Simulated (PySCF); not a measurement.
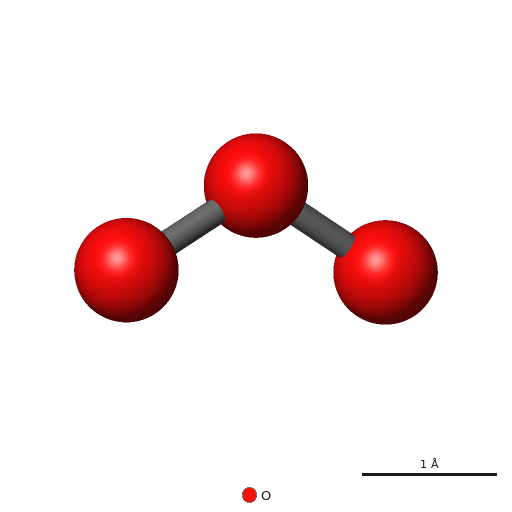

A ball-and-stick model of a molecule. Every bond is drawn as one stick, whatever its order.

Computed geometry: B3LYP/def2-TZVP optimisation.

Description:

It has 3 atoms: 3 oxygen (O3). The point group is C2v. Coordination: 1 O bent.

More results for the same structure follow; atom numbers are the same in all pictures, views and colours differ.

**Geometry**

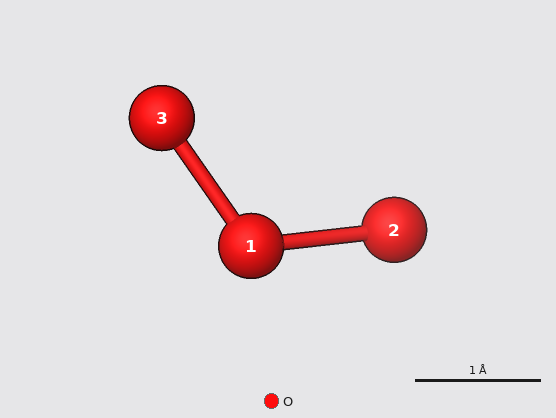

Numbered structure.

Give the bond lengths.

| bond | length (Å) |
| --- | --- |
| O1–O2 | 1.254 |
| O1–O3 | 1.254 |

**Electronic properties**

Method: RKS-based B3LYP, O def2-TZVP; non-relativistic; density fitting (PySCF 2.14.0).

Computed properties:

- dipole moment: 0.67 D
- HOMO energy (Kohn–Sham orbital): −9.47 eV
- LUMO energy (Kohn–Sham orbital): −5.30 eV
- HOMO–LUMO gap: 4.17 eV
- mean static polarisability: 15.5 bohr³
- ideal-gas entropy at 298 K (rigid rotor, harmonic): 237.9 J/(mol K)
- harmonic zero-point energy: 19.2 kJ/mol

**Thermal motion**

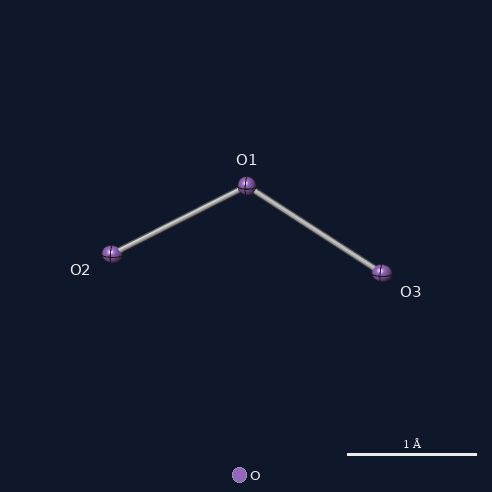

Displacement ellipsoids at the 50 % level, enlarged 2 times, from the internal vibrations of the free molecule (harmonic, no overall translation or rotation; no half-axis is drawn under 0.075 Å). Vibrations computed with RKS-based B3LYP, O def2-TZVP; non-relativistic; density fitting (PySCF 2.14.0). Temperature: 100 K.

**Which atom moves most?**

O1, with U_eq = 0.00040 Å².

List U_eq and the three principal root-mean-square amplitudes for each kind of atom.

```
  atom  U_eq (Å²)   rms amplitudes (Å)
    O1    0.00040  0.000, 0.023, 0.026
O2, O3    0.00032  0.000, 0.015, 0.027
```

**Charges**

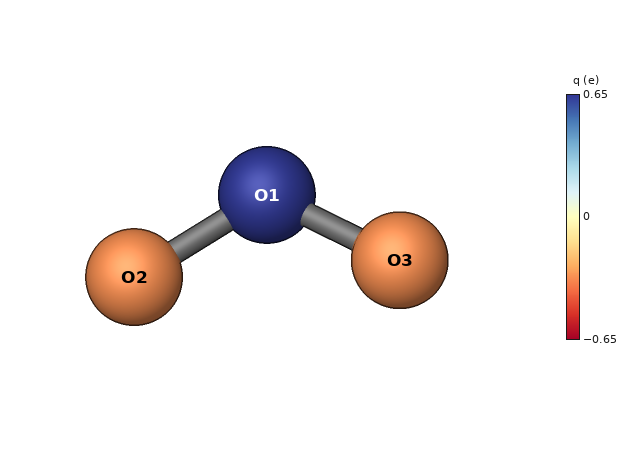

Atoms are coloured by their atomic polar tensor charges. Method: RKS-based B3LYP, O def2-TZVP; non-relativistic; density fitting (PySCF 2.14.0).

List the atomic polar tensor charges.

```csv
atom,value (e)
O1,0.64
O2,−0.32
O3,−0.32
```

Time and hardware: the PySCF run behind this (3 atoms in its input) took 12 s on 2 threads of Arm Neoverse V2. The host was shared, so the time is rough.
